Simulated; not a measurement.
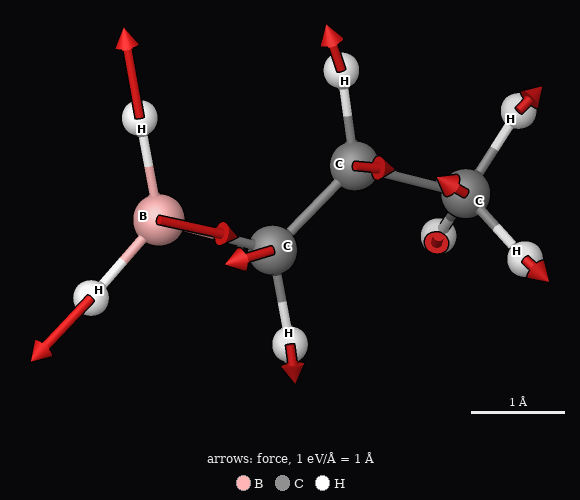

Starting geometry of C₃H₇B with the computed forces as red arrows. Style: ball-and-stick. Shown at a tilt.

The run was meant to prepare an end point of a later path (hydrogen shift) calculation, from a guessed geometry; whether the relaxed structure still is that end point isn't judged here.

Theory: RKS PBE0/def2-SVP. (no spin polarisation; force threshold 0.02 eV/Å; at most 50 steps)

> What follows when this structure is relaxed?

It isn't relaxed: the largest force vector, on the B atom, is 1.08 eV/Å. The final displacements have little in common with the starting forces (cosine between the two patterns −0.09). The atom that moves furthest after the best rigid fit is an H atom (0.80 Å). Largest moves by element: H 0.80 Å, C 0.17 Å, B 0.03 Å. Among the contacts that change: B–H 1.171 → 1.213 Å, C–H 1.083 → 1.099 Å, C–C 1.340 → 1.353 Å, C–C 1.494 → 1.486 Å. Among the angles between lasting bonds that change: B–C–C 123.8° → 120.9°, H–C–H 108.7° → 105.8°, C–C–C 124.5° → 126.6°. Among other motions, groups turn about C–C by about 60°. The energy falls by 14.2 kJ/mol in 13 accepted moves (17 points after the start). The largest force component goes from 1 to 0.018 eV/Å. The line search rejected the trial steps at points 4, 10, 12, 16 of the run, counted from 0. The run took 20 s on 2 threads of Intel(R) Xeon(R) 6975P-C (Granite Rapids) (shared host), peak memory 0.17 GiB.
